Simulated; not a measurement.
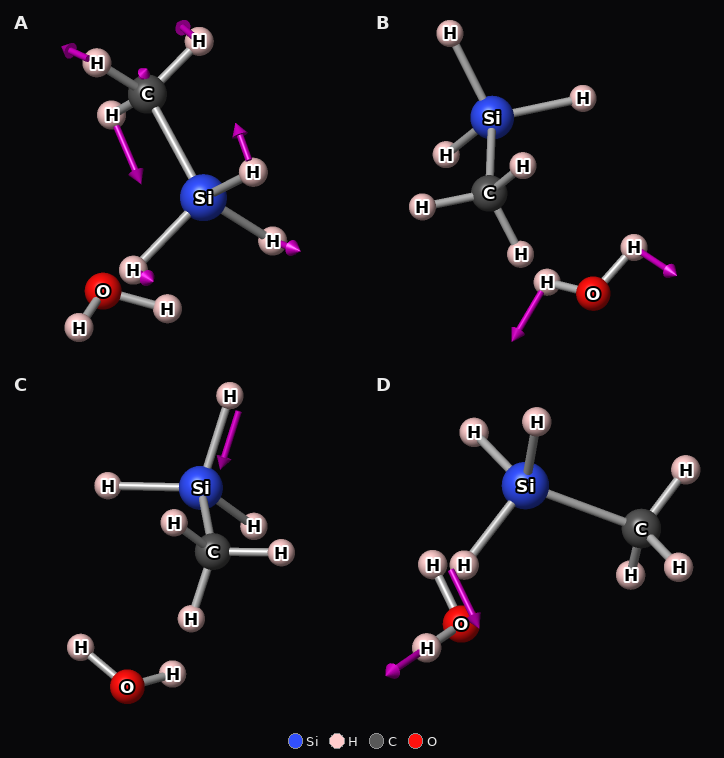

4 normal modes of one molecule or complex, as arrows. Harmonic vibrations computed with RKS PBE0-D4/def2-TZVP at a stationary point of the same level.

### Match the panels to the wavenumbers 885 cm⁻¹, 1627 cm⁻¹, 2214 cm⁻¹, 3947 cm⁻¹.

A: 885 cm⁻¹, H–C–Si bending
B: 1627 cm⁻¹, H–O–H bending
C: 2214 cm⁻¹, Si–H stretching
D: 3947 cm⁻¹, out-of-phase stretching of 2 O–H bonds

Cost: the PBE0-D4/def2-TZVP vibrational analysis behind this (11 atoms in its input) took 32 s of wall time on 4 threads of AMD EPYC 9R45. The host was shared, and the program was a development build.
